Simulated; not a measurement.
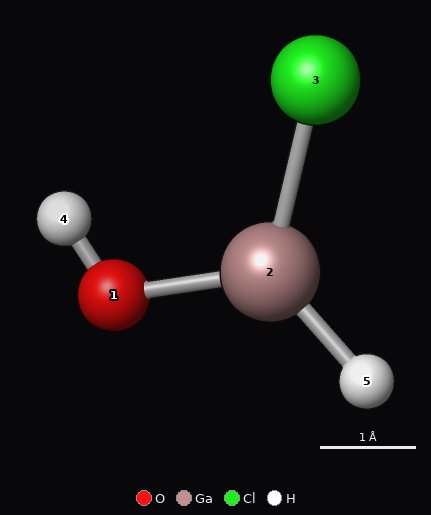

**Figure 1.** The structure as given in the input (ball-and-stick view, seen at a tilt; atoms are numbered from 1 in the order of the input). Sticks mark near contacts.

GaH2ClO: geometry relaxation

The run: geometry relaxation of GaH2ClO. Method and program: B3LYP/def2-SVP, RKS.

The geometry comes from this level: PBE0-D4/def2-TZVP. Figures and captions count atoms from 1; the log counts them from 0 in places.

### Input file
```yaml
crystal:
  periodic: [false, false, false]
  atoms:
    - {symbol: O, position_ang: [-1.152400, 0.516000, -0.496900]}
    - {symbol: Ga, position_ang: [0.470000, 0.208100, 0.146200]}
    - {symbol: Cl, position_ang: [0.927500, -1.856600, 0.504600]}
    - {symbol: H, position_ang: [-1.672300, -0.281800, -0.622300]}
    - {symbol: H, position_ang: [1.477200, 1.340600, 0.426900]}
basis:
  gaussian: {orbitals: def2-SVP}
total_charge: 0
hamiltonian: {xc: {name: B3LYP}}
relax: {}
```

Machine: 1 thread of Arm Neoverse V2, 128 GiB of memory available, shared host.

Launch command:
```bash
dft run in.yaml --threads 1 --pin off --max-ram 3480MiB --events-out events.jsonl --progress --plain --runs-dir runs
```

### The program's output
```
The last accepted step is kept in runs//last_step.txt (removed where the run ends without a failure and the disk answers)
Functional definition: B3LYP
  name "B3LYP"
  parameter a0 = 0.2
  parameter ax = 0.72
  parameter ac = 0.81
  exchange = (1 - a0 - ax)*slater_x + ax*b88_x + a0*exact_x
  correlation = (1 - ac)*vwn_rpa_c + ac*lyp_c
754 factors; integrals over basis functions are off by at most 3.2e-4 eV
mean field evaluation 1: about -66965.9454 eV, gradient 5.9e1 eV
mean field evaluation 2: about -66925.1243 eV, gradient 1.5e2 eV
mean field evaluation 4: about -66971.7135 eV, gradient 9.8e0 eV
mean field evaluation 8: about -66971.8778 eV, gradient 1.1e-1 eV
mean field -66971.87780590 eV, -2461.1711141977 hartree, gradient 4.6e-5 eV, S^2 0.000000; 0 other end points of the search recorded, 0 dependent functions left out
the calculation of the forces begins
reference -66971.87801871 eV, -2461.1711220183 hartree; 29, 29 occupied and 45, 45 virtual orbitals, 754 factors
relax step   1: F+E_penalty+E_count = -66971.87780590 eV  Δ(F+E_penalty+E_count) = +0.000e0 eV  max|allowed force component| = 3.546e-1 eV/Å  Δτ_max = 0.0000 Å  (24 SCF iters, accepted)
these checks for a lower state are left out or cut short: starts, cluster_reference, orbital_swaps, neighbouring_geometries, increment
754 factors; integrals over basis functions are off by at most 3.2e-4 eV
mean field evaluation 16: about -66971.8801 eV, gradient 1.4e0 eV
mean field -66971.88527266 eV, -2461.1713885960 hartree, gradient 8.7e-5 eV, S^2 0.000000; 0 other end points of the search recorded, 0 dependent functions left out
the calculation of the forces begins
reference -66971.88548638 eV, -2461.1713964501 hartree; 29, 29 occupied and 45, 45 virtual orbitals, 754 factors
relax step   2: F+E_penalty+E_count = -66971.88527266 eV  Δ(F+E_penalty+E_count) = -7.467e-3 eV  max|allowed force component| = 7.657e-2 eV/Å  Δτ_max = 0.0290 Å  (24 SCF iters, accepted)
these checks for a lower state are left out or cut short: starts, cluster_reference, orbital_swaps, neighbouring_geometries, increment
754 factors; integrals over basis functions are off by at most 3.2e-4 eV
mean field -66971.88584984 eV, -2461.1714098071 hartree, gradient 8.2e-5 eV, S^2 0.000000; 0 other end points of the search recorded, 0 dependent functions left out
the calculation of the forces begins
reference -66971.88606383 eV, -2461.1714176710 hartree; 29, 29 occupied and 45, 45 virtual orbitals, 754 factors
relax step   3: F+E_penalty+E_count = -66971.88584984 eV  Δ(F+E_penalty+E_count) = -5.772e-4 eV  max|allowed force component| = 3.152e-2 eV/Å  Δτ_max = 0.0093 Å  (25 SCF iters, accepted)
these checks for a lower state are left out or cut short: starts, cluster_reference, orbital_swaps, neighbouring_geometries, increment
754 factors; integrals over basis functions are off by at most 3.2e-4 eV
mean field -66971.88594261 eV, -2461.1714132161 hartree, gradient 6.9e-6 eV, S^2 0.000000; 0 other end points of the search recorded, 0 dependent functions left out
the calculation of the forces begins
reference -66971.88615665 eV, -2461.1714210821 hartree; 29, 29 occupied and 45, 45 virtual orbitals, 754 factors
relax step   4: F+E_penalty+E_count = -66971.88594261 eV  Δ(F+E_penalty+E_count) = -9.276e-5 eV  max|allowed force component| = 2.776e-2 eV/Å  Δτ_max = 0.0049 Å  (22 SCF iters, accepted)
these checks for a lower state are left out or cut short: starts, cluster_reference, orbital_swaps, neighbouring_geometries, increment
754 factors; integrals over basis functions are off by at most 3.2e-4 eV
mean field evaluation 32: about -66971.8837 eV, gradient 2.9e-1 eV
mean field -66971.88600380 eV, -2461.1714154647 hartree, gradient 1.1e-5 eV, S^2 0.000000; 0 other end points of the search recorded, 0 dependent functions left out
the calculation of the forces begins
reference -66971.88621785 eV, -2461.1714233312 hartree; 29, 29 occupied and 45, 45 virtual orbitals, 754 factors
relax step   5: F+E_penalty+E_count = -66971.88600380 eV  Δ(F+E_penalty+E_count) = -6.119e-5 eV  max|allowed force component| = 1.187e-3 eV/Å  Δτ_max = 0.0051 Å  (22 SCF iters, accepted)
```

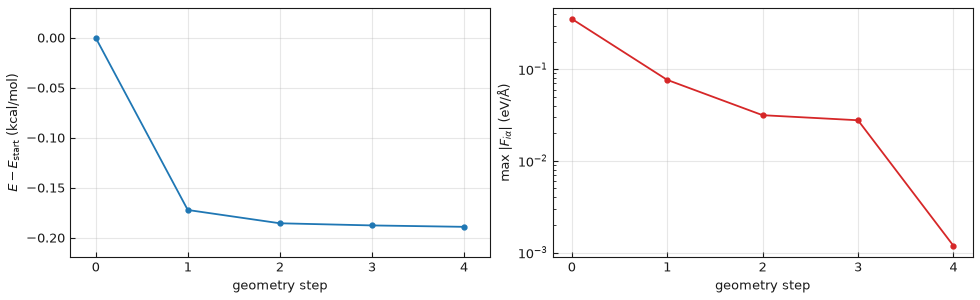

**Figure 2.** Progress of the relaxation, step by step (the first geometry is step 0 here and step 1 in the log).

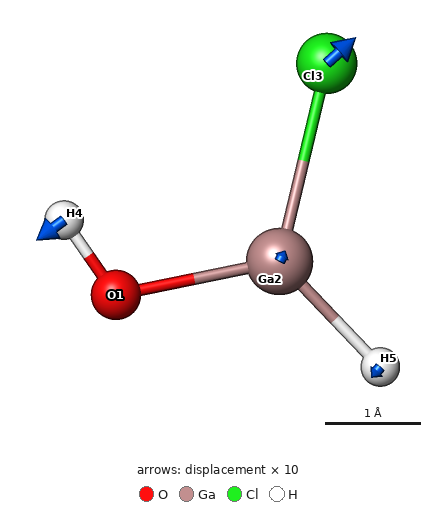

**Figure 3.** The starting structure with the displacements as blue arrows, magnified 10 times (ball-and-stick view, seen on its broad side). The two geometries are laid on each other by the best rigid fit. The energy falls by 0.19 kcal/mol in 4 geometry steps. The largest force component goes from 0.35 to 0.0012 eV/Å. The largest move after the best rigid fit is that of Cl3, 0.042 Å. By element the largest moves are Cl 0.042 Å, H 0.037 Å, Ga 0.013 Å, O 0.007 Å. Distances before and after: Ga2–Cl3 2.145 → 2.167 Å, O1–Ga2 1.772 → 1.780 Å, O1–H4 0.960 → 0.967 Å, Ga2–H5 1.541 → 1.547 Å. (Atoms are counted from 1 in the order of the input.)

```
754 factors; integrals over basis functions are off by at most 3.2e-4 eV
mean field -66971.88600380 eV, -2461.1714154647 hartree, gradient 1.1e-5 eV, S^2 0.000000; 1 other end points of the search recorded, 0 dependent functions left out
the calculation of the forces begins
reference -66971.88621785 eV, -2461.1714233312 hartree; 29, 29 occupied and 45, 45 virtual orbitals, 754 factors
Total energy: -66971.88621785 eV, -2461.1714233312 hartree
Atom 0 at    -1.150592     0.522589    -0.496610 Å, force    -0.000396    -0.001187    -0.000059 eV/Å
Atom 1 at     0.475880     0.196390     0.149513 Å, force    -0.000021     0.000282    -0.000090 eV/Å
Atom 2 at     0.956557    -1.883716     0.518110 Å, force     0.000297    -0.000099     0.000131 eV/Å
Atom 3 at    -1.700233    -0.260624    -0.634987 Å, force     0.000156     0.001180    -0.000018 eV/Å
Atom 4 at     1.468388     1.351661     0.422474 Å, force    -0.000035    -0.000176     0.000036 eV/Å
Dipole moment:    -0.041291     0.058128    -0.020873 e Å
```

### Trajectory as extended XYZ (Å, eV, eV/Å), 5 frames, from step=1 to step=5
```
5
Properties=species:S:1:pos:R:3:forces:R:3 step=1 energy=-66971.87781
O    -1.1524    0.5160   -0.4969   -0.0023   0.3170  -0.0291
Ga    0.4700    0.2081    0.1462    0.1081   0.2028   0.0228
Cl    0.9275   -1.8566    0.5046    0.0936  -0.3546   0.0673
H    -1.6723   -0.2818   -0.6223   -0.2325  -0.2541  -0.0655
H     1.4772    1.3406    0.4269    0.0330   0.0889   0.0045
5
Properties=species:S:1:pos:R:3:forces:R:3 step=2 energy=-66971.88527
O    -1.1525    0.5239   -0.4972   -0.0249   0.0364  -0.0132
Ga    0.4722    0.2018    0.1476    0.0766   0.0219   0.0276
Cl    0.9450   -1.8781    0.5132    0.0122  -0.0437   0.0083
H    -1.6855   -0.2706   -0.6287   -0.0719  -0.0330  -0.0241
H     1.4708    1.3494    0.4236    0.0080   0.0185   0.0013
5
Properties=species:S:1:pos:R:3:forces:R:3 step=3 energy=-66971.88585
O    -1.1526    0.5242   -0.4980    0.0046  -0.0315   0.0057
Ga    0.4745    0.1996    0.1488    0.0092  -0.0006   0.0022
Cl    0.9509   -1.8826    0.5157   -0.0010   0.0092  -0.0007
H    -1.6934   -0.2666   -0.6314   -0.0090   0.0238  -0.0061
H     1.4706    1.3516    0.4234   -0.0038  -0.0008  -0.0010
5
Properties=species:S:1:pos:R:3:forces:R:3 step=4 energy=-66971.88594
O    -1.1525    0.5239   -0.4961    0.0135  -0.0278   0.0047
Ga    0.4756    0.1979    0.1488   -0.0099   0.0003  -0.0002
Cl    0.9537   -1.8835    0.5173   -0.0012   0.0093  -0.0025
H    -1.6964   -0.2638   -0.6342   -0.0010   0.0196  -0.0007
H     1.4695    1.3518    0.4227   -0.0015  -0.0015  -0.0013
5
Properties=species:S:1:pos:R:3:forces:R:3 step=5 energy=-66971.88600
O    -1.1506    0.5226   -0.4966   -0.0004  -0.0012  -0.0001
Ga    0.4759    0.1964    0.1495    0.0000   0.0003  -0.0001
Cl    0.9566   -1.8837    0.5181    0.0003  -0.0001   0.0001
H    -1.7002   -0.2606   -0.6350    0.0002   0.0012   0.0000
H     1.4684    1.3517    0.4225    0.0000  -0.0002   0.0000
```

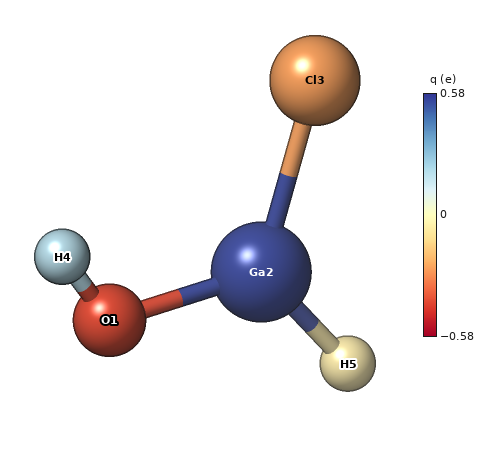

**Figure 4.** Mulliken charges, as the colour of each atom (ball-and-stick view, seen at a tilt; atoms are numbered from 1 in the order of the input). By element: O −0.42, Ga +0.55, Cl −0.25 and H −0.07 to +0.19 e.

### Key numbers

```json
{"quantity": "outcome", "value": "converged"}
{"quantity": "total energy", "value": "−2461.171423 hartree"}
{"quantity": "basis functions", "value": "74"}
{"quantity": "largest force", "value": "0.001 eV/Å"}
{"quantity": "SCF solution under orbital rotations", "value": "stable"}
{"quantity": "dipole moment", "value": "0.36 D"}
{"quantity": "wall time", "value": "15 s"}
{"quantity": "peak memory", "value": "0.15 GiB"}
```
